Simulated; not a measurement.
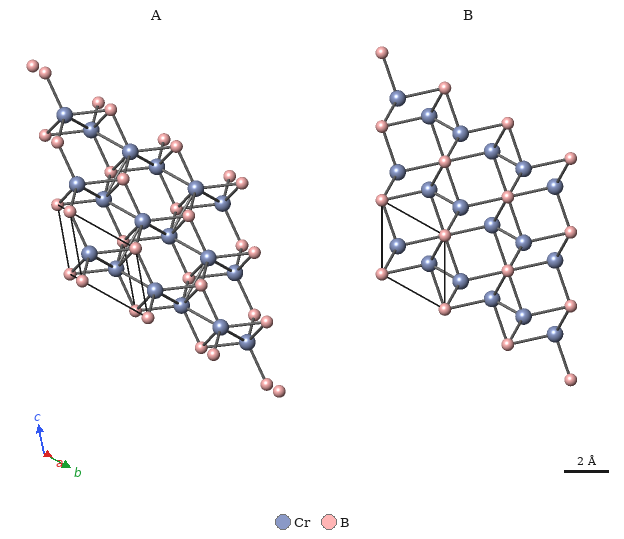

Two geometries of solid Cr$_{2}$B (a generated structure, set up in I4/mmm) (coarse preliminary run), drawn at one scale. One is the start of a relaxation, the other its converged end. The picture is a ball-and-stick view of the cell of the calculation, repeated 1 × 3 × 3 with one cell outlined, seen along the a axis.

Computed with an electronic-structure code, DFT PBE, scalar-relativistic, plane waves, PAW. Set-up: plane-wave cutoff 420 eV; k-point mesh 6 × 6 × 6; occupations gaussian; smearing width 0.1 eV; collinear spin; cell and atoms relaxed; force threshold 0.04 eV/Å; at most 70 steps.

### Which geometry has the lower energy?

Structure A is the relaxed one. After 8 accepted moves (10 points after the start) the energy has fallen by 558 meV per atom. All forces vanish by symmetry, so only the cell relaxes. The pressure goes from −7.22 to 0.09 GPa. At 2 points the geometry stayed and the basis and grid were re-selected for the new cell (energy shift of 14.5 meV per atom at most each time). No atom moves by more than 0.005 Å relative to the cell. Cell: a = b = c 3.581 → 3.533 Å (−1.4 %), α 108.3° → 119.7°, β 108.3° → 119.7°, γ 111.9° → 90.5°. Volume −11.3 %. Among the contacts that change: Cr–Cr 2.006 → 2.486 Å, Cr–Cr 2.967 → 2.510 Å, B–Cr 2.325 → 2.167 Å. Among the angles between lasting bonds that change: B–Cr–B 128.9° → 110.0°, Cr–Cr–B 115.6° → 125.0°, B–Cr–B 100.7° → 109.2°. The space group stays I4/mmm (No. 139). The program noted that the starting moments weren't kept. The run may lie on a higher electronic state than the lowest, so the end point isn't shown to be the ground-state structure.

Cost: the PBE cell relaxation behind this (3 atoms in its input) took 2 min (wall time) on one thread of Intel Xeon at 2.7 GHz, with a peak memory of 0.38 GiB. Command: `dft run input.yaml --threads 1 --pin off --max-ram 2560MiB --backend cpu --events-out ev --progress --plain --runs-dir out`. The host was shared with other jobs. The program was a development build.
